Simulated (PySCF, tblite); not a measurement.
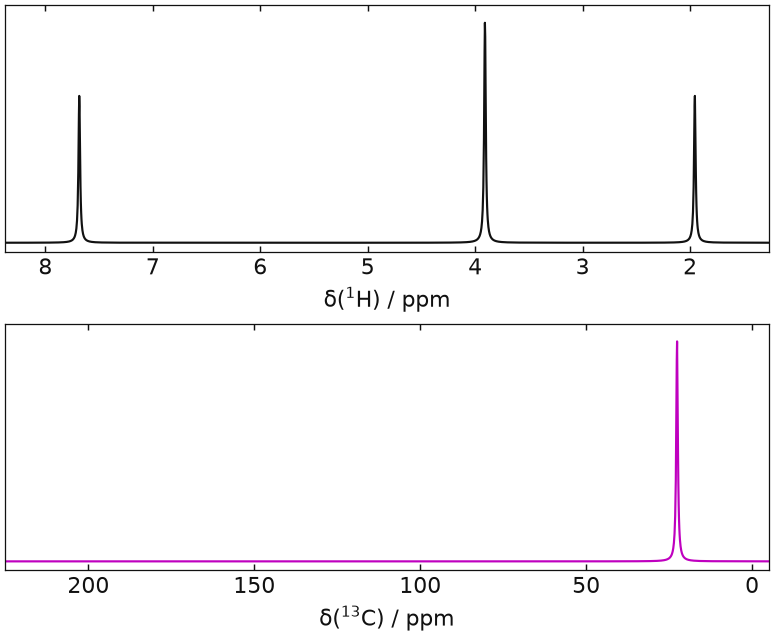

GIAO shifts, PBE0/pcSseg-1 in PySCF 2.14.0, at a GFN2-xTB geometry (a minimum by its frequencies), against TMS for ¹H and TMS for ¹³C computed at the same level. Gas phase, fully decoupled, line heights follow the number of nuclei, widths are arbitrary (no quadrupolar broadening); values of one conformer, averaged over methyl-type rotors and exact or near symmetry.

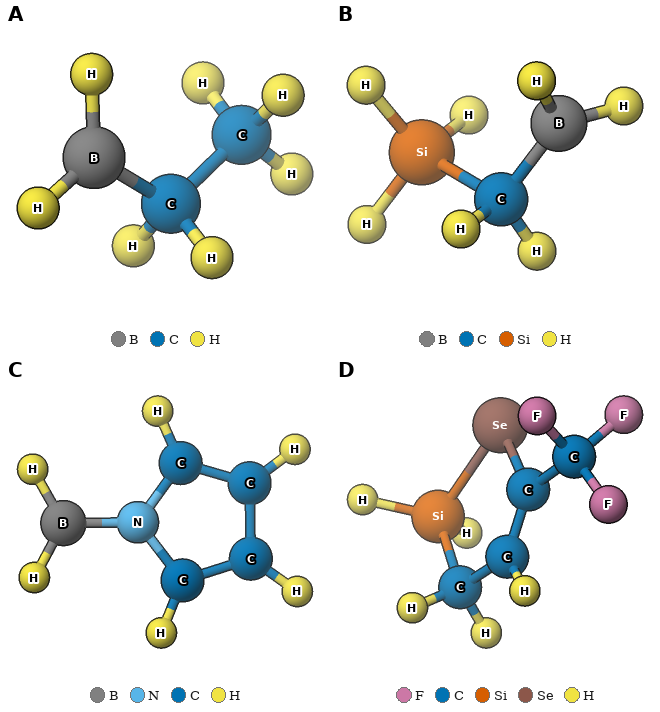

Question: Which molecule was computed? The candidates are drawn in the second picture.

Answer: Structure B, CH₇BSi, SMILES BC[SiH3]. Its ¹H signals: 7.68 (2 H), 3.91 (3 H), 1.96 (2 H) ppm. Its ¹³C signals: 22.6 (1 C) ppm.

Caveats: the tight-binding geometry is rougher than a DFT one and adds to the error.
